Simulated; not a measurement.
# The potential step between two gates: 1T-PtSe2 under 1T-ZrS2, AB

Two oppositely charged gates put a neutral stack in a displacement field D. The voltage between them is D/ε₀ times an electrical distance, shorter than the real one because the stack screens.

**Method.** Plane waves with PAW datasets (the program's set soft_2), PBE-D3(BJ); isolated slab, charged sheets 4.5 Å from the outer atoms behind model barriers, atoms held. Voltages count from the uncharged case.

| run | D/ε₀ (V/nm) | step in an electron's potential, upper less lower gate (eV) |
| --- | --- | --- |
| run 1 | 0.000 | 0.000 |
| run 2 | 0.543 | 0.419 |
| run 3 | 1.086 | 0.839 |
| run 4 | 2.171 | 1.681 |
| run 5 | 4.343 | ? |

**Question.** What value belongs in the row marked “?”, and how far can the other rows tell?

A least-squares line through the 4 rows shown has slope 0.7744 and intercept −0.0009; no row lies more than 0.001 eV off it. The size of the slope, 0.774 nm, is the electrical distance; the sheets are 1.749 nm apart, and screening reaches beyond the outer atoms. At 4.343 it gives 0.7744 × 4.343 + (−0.0009) = 3.362 eV, beyond the rows fitted. Rounding and scatter of the rows alone allow about ±0.003 eV there.

The run itself gives 3.368 eV: a miss of +0.006 eV, or 0.2 % of the value. Screening stays linear to within 1 % over this range.

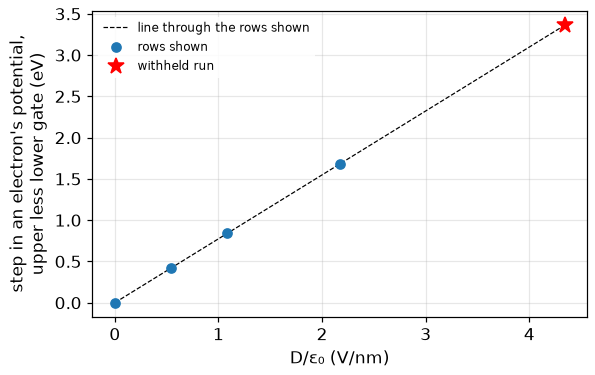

The fit and the withheld run.

**Limits.** The gates are model sheets, not atoms. Spin-orbit coupling is left out, which changes the bands of elements this heavy.

Wall times in the study that this comes from, which may hold more runs than are used here (PBE-D3(BJ), ZrPtSe2S2, 6 atoms, cutoff 420 eV), all on 4 threads of Arm Neoverse V2, shared host:

| run | k-mesh | runs | wall time |
| --- | --- | --- | --- |
| cell relaxation | 12×12×1 | 1 | 2.1 min |
| SCF, bands and DOS | 24×24×1 | 3 | 1.7 to 1.8 min each |
| SCF and bands | 24×24×1 | 2 | 1.8 to 1.9 min each |
